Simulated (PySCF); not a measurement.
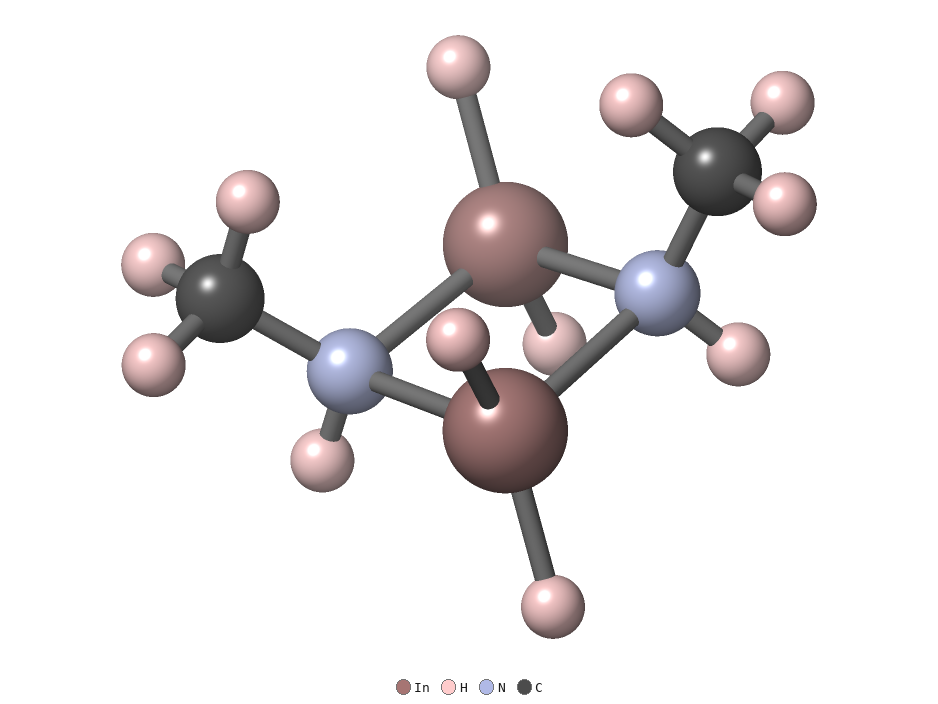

The computed structure is the end point of a PBE0-D3(BJ)/def2-SVP optimisation. No frequency run is at hand to confirm it as a minimum. Method: PBE0/def2-SVPD, gas phase, core potentials on In (PySCF 2.14.0). Excitations: vertical, linear response.

Question: Estimate the dipole moment.

Answer: 0.01 D.

Question: Estimate the HOMO–LUMO gap.

Answer: 6.61 eV.

Question: What is the HOMO energy (Kohn–Sham orbital)?

Answer: −7.14 eV.

Question: Give the brightest of the 10 lowest singlets at this level.

Answer: 6.65 eV.

Cost: the TDDFT PBE0/def2-SVPD run behind this (18 atoms in its input) needed 78 s (wall time) on one thread of Arm Neoverse V1, with a peak memory of 1.1 GiB. The host was shared with other jobs, which can slow a run.
